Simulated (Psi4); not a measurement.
## Run report: SiH$_{2}$ClO, field calculation

- system: SiH$_{2}$ClO, multiplicity 2
- method: PW6B95/cc-pVQZ, UKS, dispersion D4, in an applied electric field (Psi4 1.11)

The geometry comes from this level: PBE0-D4/def2-TZVP.

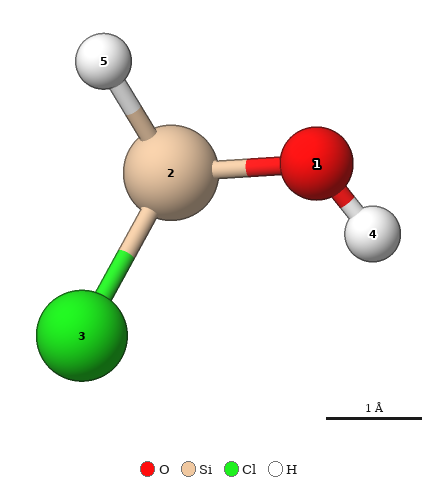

*The structure as given in the input (ball-and-stick view, seen on its broad side; atoms are numbered from 1 in the order of the input).*

Bond lengths as drawn: Cl–Si 2.07 Å, H–O 0.96 Å, H–Si 1.49 Å and O–Si 1.64 Å.

## Input (calc.inp)
```
memory 1600 MB

molecule {
  0 2
  O     -0.806100    -0.432000    -0.746500
  Si    -0.092300     0.479800     0.414000
  Cl     1.606600    -0.440800     1.143600
  H     -1.024100    -1.343200    -0.540000
  H      0.316000     1.736300    -0.271100
  units angstrom
  symmetry c1
  no_reorient
  no_com
}

set reference uks
set scf_type df
set perturb_h true
set perturb_with dipole
set perturb_dipole [0.0, 0.005, 0.0]

result, w = energy('pw6b95-d4/cc-pVQZ', return_wfn=True)
print_variables()
```

Launch command:
```bash
psi4 -i calc.inp -o calc.out -n 1
```

## Output
```
Psi4 1.11 release

   => Loading Basis Set <=

    Name: CC-PVQZ
    Role: ORBITAL
    Keyword: BASIS

   => PW6B95-D4(BJ,EEQ)ATM: Empirical Dispersion <=

        a1 =       0.041429
        a2 =       5.846556
       alp =      16.000000
        s6 =       1.000000
        s8 =      -0.319261
        s9 =       1.000000
        ga =       3.000000
        gc =       2.000000
        wf =       6.000000

         ---------------------------------------------------------
                                   SCF
                              UKS Reference
                        1 Threads,   1525 MiB Core
         ---------------------------------------------------------

  ==> Geometry <==

    Molecular point group: c1
    Full point group: C1

    Geometry (in Angstrom), charge = 0, multiplicity = 2:

       Center              X                  Y                   Z               Mass
    ------------   -----------------  -----------------  -----------------  -----------------
         O           -0.806100000000    -0.432000000000    -0.746500000000    15.994914619570
         SI          -0.092300000000     0.479800000000     0.414000000000    27.976926534650
         CL           1.606600000000    -0.440800000000     1.143600000000    34.968852682000
         H           -1.024100000000    -1.343200000000    -0.540000000000     1.007825032230
         H            0.316000000000     1.736300000000    -0.271100000000     1.007825032230

  Running in c1 symmetry.

  Rotational constants: A =      0.72661  B =      0.10385  C =      0.09348 [cm^-1]
  Rotational constants: A =  21783.17530  B =   3113.29866  C =   2802.33008 [MHz]
  Nuclear repulsion =  140.973108795134181

  Charge       = 0
  Multiplicity = 2
  Electrons    = 41
  Nalpha       = 21
  Nbeta        = 20

  ==> Algorithm <==

  SCF Algorithm Type is DF.
  DIIS enabled.
  MOM disabled.
  Fractional occupation disabled.
  Guess Type is SAD.
  Energy threshold   = 1.00e-06
  Density threshold  = 1.00e-06
  Integral threshold = 1.00e-12

  ==> Primary Basis <==

  Basis Set: CC-PVQZ
    Blend: CC-PVQZ
    Number of shells: 69
    Number of basis functions: 233
    Number of Cartesian functions: 288
    Spherical Harmonics?: true
    Max angular momentum: 4

  ==> DFT Potential <==

   => LibXC <=

    Version 7.1.2

   => Composite Functional: PW6B95-D4BJEEQATM <=

    PW6B95 Hybrid Meta-GGA XC Functional

    Deriv               =              1
    GGA                 =           TRUE
    Meta                =           TRUE

    Exchange Hybrid     =           TRUE
    MP2 Hybrid          =          FALSE

   => Exchange Functionals <=

    0.7200   XC_GGA_X_MPW91

   => Exact (HF) Exchange <=

    0.2800               HF

   => Correlation Functionals <=

    1.0000   XC_MGGA_C_BC95

   => LibXC Density Thresholds  <==

    XC_MGGA_C_BC95:  1.00E-14
    XC_GGA_X_MPW91:  1.00E-15

   => Molecular Quadrature <=

    Radial Scheme          =       TREUTLER
    Pruning Scheme         =           NONE
    Nuclear Scheme         =       TREUTLER

    Blocking Scheme        =         OCTREE
    BS radius alpha        =              1
    Pruning alpha          =              1
    Radial Points          =             75
    Spherical Points       =            302
    Total Points           =         108885
    Total Blocks           =            877
    Max Points             =            256
    Max Functions          =            232
    Weights Tolerance      =       1.00E-15

   => Loading Basis Set <=

    Name: (CC-PVQZ AUX)
    Role: JKFIT
    Keyword: DF_BASIS_SCF

  ==> Integral Setup <==

  DFHelper Memory: AOs need 0.215 GiB; user supplied 0.215 GiB.
  SCF_SUBTYPE=INCORE selected. In-core MEM_DF algorithm will be used.
  Using in-core AOs.

  ==> MemDFJK: Density-Fitted J/K Matrices <==

    J tasked:                   Yes
    K tasked:                   Yes
    wK tasked:                   No
    Memory [MiB]:               220
    Algorithm:                 Core
    Schwarz Cutoff:           1E-12
    Mask sparsity (%):       2.2583
    Fitting Condition:        1E-10

   => Auxiliary Basis Set <=

  Basis Set: (CC-PVQZ AUX)
    Blend: CC-PVQZ-JKFIT
    Number of shells: 134
    Number of basis functions: 504
    Number of Cartesian functions: 656
    Spherical Harmonics?: true
    Max angular momentum: 5

  Cached 50.1% of DFT collocation blocks in 0.684 [GiB].

  Perturbing V by 0.005000 mu(y).
  Minimum eigenvalue in the overlap matrix is 1.6187733560E-04.
  Reciprocal condition number of the overlap matrix is 2.5408829011E-05.
    Using symmetric orthogonalization.

  ==> Pre-Iterations <==

  SCF Guess: Superposition of Atomic Densities via on-the-fly atomic UHF (no occupation information).

   -------------------------
    Irrep   Nso     Nmo
   -------------------------
     A        233     233
   -------------------------
    Total     233     233
   -------------------------

  ==> Iterations <==

                           Total Energy        Delta E     RMS |[F,P]|

   @DF-UKS iter SAD:  -826.53444593466895   -8.26534e+02   0.00000e+00
   @DF-UKS iter   1:  -826.74760706033828   -2.13161e-01   3.22936e-03 DIIS/ADIIS
   @DF-UKS iter   2:  -826.28139633225146    4.66211e-01   5.51124e-03 DIIS/ADIIS
   @DF-UKS iter   3:  -826.93574301943499   -6.54347e-01   6.39618e-04 DIIS/ADIIS
   @DF-UKS iter   4:  -826.94521314068629   -9.47012e-03   1.65989e-04 DIIS/ADIIS
   @DF-UKS iter   5:  -826.94588132148397   -6.68181e-04   3.19367e-05 DIIS
   @DF-UKS iter   6:  -826.94591157989680   -3.02584e-05   8.79064e-06 DIIS
   @DF-UKS iter   7:  -826.94591396553483   -2.38564e-06   3.34642e-06 DIIS
   @DF-UKS iter   8:  -826.94591433775292   -3.72218e-07   1.39252e-06 DIIS
   @DF-UKS iter   9:  -826.94591440392048   -6.61676e-08   3.12882e-07 DIIS
  Energy and wave function converged.

  ==> Post-Iterations <==

   Electrons on quadrature grid:
      Nalpha   =   21.0000004028 ; deviation = 4.028e-07
      Nbeta    =   20.0000004181 ; deviation = 4.181e-07
      Ntotal   =   41.0000008209 ; deviation = 8.209e-07

   @Spin Contamination Metric:   1.746841809E-03
   @S^2 Expected:                7.500000000E-01
   @S^2 Observed:                7.517468418E-01
   @S   Expected:                5.000000000E-01
   @S   Observed:                5.000000000E-01

    Orbital Energies [Eh]
    ---------------------

    Alpha Occupied:

       1A   -101.960887     2A    -66.529158     3A    -19.320029
       4A     -9.575139     5A     -7.307899     6A     -7.303415
       7A     -7.302934     8A     -5.425321     9A     -3.762583
      10A     -3.760256    11A     -3.758153    12A     -1.063729
      13A     -0.855206    14A     -0.603457    15A     -0.495510
      16A     -0.436940    17A     -0.414448    18A     -0.391431
      19A     -0.355985    20A     -0.348447    21A     -0.234783

    Alpha Virtual:

      22A     -0.000285    23A      0.012071    24A      0.053567
      25A      0.064505    26A      0.096819    27A      0.113219
      28A      0.120664    29A      0.149865    30A      0.168907
      31A      0.182226    32A      0.202279    33A      0.225426
      34A      0.262075    35A      0.273668    36A      0.292277
      37A      0.304749    38A      0.346303    39A      0.366000
      40A      0.379354    41A      0.418153    42A      0.429897
      43A      0.466328    44A      0.489928    45A      0.501180
      46A      0.518197    47A      0.543014    48A      0.584614
      49A      0.600918    50A      0.623478    51A      0.640812
      52A      0.650853    53A      0.655880    54A      0.687079
      55A      0.694921    56A      0.721699    57A      0.759571
      58A      0.782006    59A      0.791213    60A      0.858514
      61A      0.866607    62A      0.883023    63A      0.910619
      64A      0.929812    65A      0.948555    66A      0.981269
      67A      1.032490    68A      1.043871    69A      1.098056
      70A      1.174823    71A      1.225431    72A      1.282532
      73A      1.300718    74A      1.304099    75A      1.318822
      76A      1.325683    77A      1.348741    78A      1.362833
      79A      1.371261    80A      1.393763    81A      1.440401
      82A      1.461101    83A      1.474196    84A      1.485096
      85A      1.539857    86A      1.563905    87A      1.611187
      88A      1.632491    89A      1.668338    90A      1.716370
      91A      1.742504    92A      1.813583    93A      1.847604
      94A      1.855118    95A      1.911126    96A      1.956727
      97A      1.962636    98A      1.979661    99A      2.016565
     100A      2.031126   101A      2.084828   102A      2.092441
     103A      2.105414   104A      2.120710   105A      2.176656
     106A      2.183349   107A      2.192586   108A      2.216417
     109A      2.247170   110A      2.271773   111A      2.313735
     112A      2.345716   113A      2.357941   114A      2.423853
     115A      2.442196   116A      2.508183   117A      2.515369
     118A      2.586014   119A      2.605181   120A      2.630369
     121A      2.656454   122A      2.715913   123A      2.758380
     124A      2.782349   125A      2.837151   126A      2.900079
     127A      2.943332   128A      2.973752   129A      3.096148
     130A      3.161145   131A      3.202287   132A      3.255319
     133A      3.319637   134A      3.411479   135A      3.524647
     136A      3.569178   137A      3.571264   138A      3.603935
     139A      3.619166   140A      3.661851   141A      3.673097
     142A      3.708059   143A      3.738338   144A      3.756875
     145A      3.761930   146A      3.769580   147A      3.788340
     148A      3.820603   149A      3.842146   150A      3.900080
     151A      3.915560   152A      3.961485   153A      4.007262
     154A      4.027797   155A      4.053542   156A      4.061456
     157A      4.115496   158A      4.140003   159A      4.202762
     160A      4.356025   161A      4.381605   162A      4.429697
     163A      4.446271   164A      4.480397   165A      4.524832
     166A      4.622254   167A      4.820156   168A      5.089307
     169A      5.658577   170A      5.697077   171A      5.742446
     172A      5.803323   173A      5.814749   174A      5.820255
     175A      5.892603   176A      6.069671   177A      6.095572
     178A      6.218273   179A      6.322613   180A      6.351368
     181A      6.423270   182A      6.597909   183A      6.604278
     184A      7.059541   185A      7.116265   186A      7.178426
     187A      7.249853   188A      7.529671   189A      7.668273
     190A      7.719791   191A      7.755285   192A      7.794066
     193A      7.819077   194A      7.850143   195A      7.935740
     196A      7.978995   197A      8.029478   198A      8.096982
     199A      8.461354   200A      8.473093   201A      8.505142
     202A      8.588793   203A      8.612541   204A      8.848898
     205A      8.884899   206A      8.889846   207A      9.052363
     208A      9.080452   209A      9.088313   210A      9.550349
     211A     10.047934   212A     10.112062   213A     10.134869
     214A     10.628722   215A     10.757870   216A     10.780165
     217A     10.878900   218A     11.097374   219A     11.129437
     220A     11.177312   221A     11.290354   222A     11.456517
     223A     11.739379   224A     12.014141   225A     12.200829
     226A     12.256651   227A     12.406634   228A     13.743479
     229A     13.805715   230A     13.880131   231A     15.970769
     232A     23.050342   233A     42.006774

    Beta Occupied:

       1A   -101.960041     2A    -66.525956     3A    -19.317085
       4A     -9.574338     5A     -7.306195     6A     -7.302484
       7A     -7.301901     8A     -5.421237     9A     -3.758179
      10A     -3.756016    11A     -3.753406    12A     -1.056755
      13A     -0.849806    14A     -0.595727    15A     -0.482687
      16A     -0.426256    17A     -0.398036    18A     -0.381331
      19A     -0.348298    20A     -0.346030

    Beta Virtual:

      21A     -0.104535    22A      0.009516    23A      0.022955
      24A      0.058886    25A      0.076865    26A      0.100745
      27A      0.123839    28A      0.128158    29A      0.157396
      30A      0.175742    31A      0.196734    32A      0.207732
      33A      0.233886    34A      0.267031    35A      0.276450
      36A      0.300904    37A      0.310197    38A      0.352093
      39A      0.371592    40A      0.385661    41A      0.423960
      42A      0.433776    43A      0.472759    44A      0.496739
      45A      0.504219    46A      0.525621    47A      0.549348
      48A      0.591050    49A      0.611064    50A      0.630283
      51A      0.653401    52A      0.661696    53A      0.670152
      54A      0.705287    55A      0.711868    56A      0.736015
      57A      0.770662    58A      0.795179    59A      0.807484
      60A      0.869513    61A      0.874592    62A      0.892737
      63A      0.919838    64A      0.939039    65A      0.957692
      66A      0.990602    67A      1.038846    68A      1.051691
      69A      1.106263    70A      1.185763    71A      1.235083
      72A      1.284919    73A      1.303556    74A      1.308035
      75A      1.322275    76A      1.330008    77A      1.352899
      78A      1.368687    79A      1.375840    80A      1.400457
      81A      1.444932    82A      1.468651    83A      1.478550
      84A      1.490006    85A      1.545291    86A      1.571697
      87A      1.618019    88A      1.640177    89A      1.676156
      90A      1.721810    91A      1.755914    92A      1.823992
      93A      1.865142    94A      1.869907    95A      1.926270
      96A      1.970038    97A      1.993786    98A      2.000844
      99A      2.036925   100A      2.058222   101A      2.100395
     102A      2.120645   103A      2.122589   104A      2.135239
     105A      2.194117   106A      2.207601   107A      2.213688
     108A      2.237300   109A      2.270759   110A      2.285033
     111A      2.335290   112A      2.356683   113A      2.372795
     114A      2.438669   115A      2.459578   116A      2.514917
     117A      2.523701   118A      2.603978   119A      2.617822
     120A      2.648484   121A      2.674558   122A      2.727565
     123A      2.769008   124A      2.790657   125A      2.847294
     126A      2.909752   127A      2.952433   128A      2.984220
     129A      3.108020   130A      3.174042   131A      3.205795
     132A      3.262739   133A      3.329849   134A      3.419924
     135A      3.529962   136A      3.570995   137A      3.573646
     138A      3.606995   139A      3.622755   140A      3.665757
     141A      3.676677   142A      3.712960   143A      3.742111
     144A      3.759202   145A      3.765289   146A      3.772783
     147A      3.790803   148A      3.824427   149A      3.848440
     150A      3.903593   151A      3.919267   152A      3.967257
     153A      4.011300   154A      4.032871   155A      4.059030
     156A      4.067002   157A      4.119415   158A      4.144308
     159A      4.209160   160A      4.362264   161A      4.386920
     162A      4.435341   163A      4.451947   164A      4.485040
     165A      4.529028   166A      4.627223   167A      4.823947
     168A      5.091921   169A      5.662979   170A      5.699894
     171A      5.754803   172A      5.809898   173A      5.820234
     174A      5.830325   175A      5.905892   176A      6.080196
     177A      6.105945   178A      6.227322   179A      6.329993
     180A      6.364211   181A      6.430400   182A      6.599499
     183A      6.605675   184A      7.060396   185A      7.119384
     186A      7.187291   187A      7.254420   188A      7.544712
     189A      7.680877   190A      7.721699   191A      7.768662
     192A      7.796980   193A      7.822077   194A      7.853208
     195A      7.946421   196A      7.992439   197A      8.038775
     198A      8.103213   199A      8.462355   200A      8.477878
     201A      8.521080   202A      8.591615   203A      8.625306
     204A      8.859080   205A      8.889580   206A      8.894766
     207A      9.057570   208A      9.085695   209A      9.093850
     210A      9.553695   211A     10.053765   212A     10.113791
     213A     10.136678   214A     10.634128   215A     10.760540
     216A     10.785986   217A     10.882187   218A     11.103463
     219A     11.134931   220A     11.182447   221A     11.293881
     222A     11.462314   223A     11.742956   224A     12.017627
     225A     12.208692   226A     12.264438   227A     12.415540
     228A     13.746435   229A     13.809237   230A     13.883424
     231A     15.972297   232A     23.052277   233A     42.009885

    Final Occupation by Irrep:
              A
    DOCC [    20 ]
    SOCC [     1 ]
    NA   [    21 ]
    NB   [    20 ]

  @DF-UKS Final Energy:  -826.94591440392048

   => Energetics <=

    Nuclear Repulsion Energy =            140.9731087951341806
    One-Electron Energy =               -1422.4713803020490559
    Two-Electron Energy =                 497.8935981471360037
    DFT Exchange-Correlation Energy =     -43.3379153307456093
    Empirical Dispersion Energy =          -0.0033257133958538
    VV10 Nonlocal Energy =                  0.0000000000000000
    Total Energy =                       -826.9459144039204830

  UHF NO Occupations:
  HONO-2 :   19  A 1.9998789
  HONO-1 :   20  A 1.9994088
  HONO-0 :   21  A 1.0000000
  LUNO+0 :   22  A 0.0005912
  LUNO+1 :   23  A 0.0001211
  LUNO+2 :   24  A 0.0000815
  LUNO+3 :   25  A 0.0000289

Computation Completed

Properties will be evaluated at   0.000000,   0.000000,   0.000000 [a0]

Properties computed using the SCF density matrix

 Multipole Moments:

 ------------------------------------------------------------------------------------
     Multipole            Electronic (a.u.)      Nuclear  (a.u.)        Total (a.u.)
 ------------------------------------------------------------------------------------

 L = 1.  Multiply by 2.5417464519 to convert [e a0] to [Debye]
 Dipole X            :        -36.0694609           35.6460929           -0.4233680
 Dipole Y            :          6.7975734           -7.2552255           -0.4576521
 Dipole Z            :        -34.8278145           34.8731949            0.0453804
 Magnitude           :                                                    0.6250962

 ------------------------------------------------------------------------------------

	total time  =         33 seconds =       0.55 minutes

  Variable Map:
  ----------------------------------------------------------------------------
  "CURRENT ENERGY"                                    =>    -826.945914403920
  "CURRENT REFERENCE ENERGY"                          =>    -826.945914403920
  "DD SOLVATION ENERGY"                               =>       0.000000000000
  "DFT FUNCTIONAL TOTAL ENERGY"                       =>    -826.942588690525
  "DFT TOTAL ENERGY"                                  =>    -826.945914403920
  "DFT VV10 ENERGY"                                   =>       0.000000000000
  "DFT XC ENERGY"                                     =>     -43.337915330746
  "DISPERSION CORRECTION ENERGY"                      =>      -0.003325713396
  "GRID ELECTRONS ALPHA"                              =>      21.000000402803
  "GRID ELECTRONS BETA"                               =>      20.000000418114
  "GRID ELECTRONS TOTAL"                              =>      41.000000820916
  "NUCLEAR REPULSION ENERGY"                          =>     140.973108795134
  "ONE-ELECTRON ENERGY"                               =>   -1422.471380302049
  "PCM POLARIZATION ENERGY"                           =>       0.000000000000
  "PE ENERGY"                                         =>       0.000000000000
  "PW6B95-D4(BJ,EEQ)ATM DISPERSION CORRECTION ENERGY" =>      -0.003325713396
  "SCF ITERATION ENERGY"                              =>    -826.945914403920
  "SCF ITERATIONS"                                    =>       9.000000000000
  "SCF TOTAL ENERGY"                                  =>    -826.945914403920
  "TWO-ELECTRON ENERGY"                               =>     497.893598147136
  "XC GRID RADIAL POINTS"                             =>      75.000000000000
  "XC GRID SPHERICAL POINTS"                          =>     302.000000000000
  "XC GRID TOTAL POINTS"                              =>  108885.000000000000

  Array Variable Map:
  ----------------------------------------------------------------------------
  "CURRENT DIPOLE"                                    =>      -0.423368012419 ... 0.045380353005 1 by 3
  "SCF DIPOLE"                                        =>      -0.423368012419 ... 0.045380353005 1 by 3
  "SCF TOTAL ENERGIES"                                =>    -826.534445934669 ... -826.945914403920 1 by 10

    Psi4 run time: 0:00:32.61
```

## Key numbers

- outcome: converged
- total energy: −826.945914 hartree
- dispersion energy: −0.003326 hartree
- basis functions: 233
- ⟨S²⟩: 0.752
- dipole moment: 1.59 D
- hardware: 1 thread of AMD EPYC (Zen 5), 16 GiB of memory available, shared host
- wall time: 34 s
- peak memory: 1.2 GiB
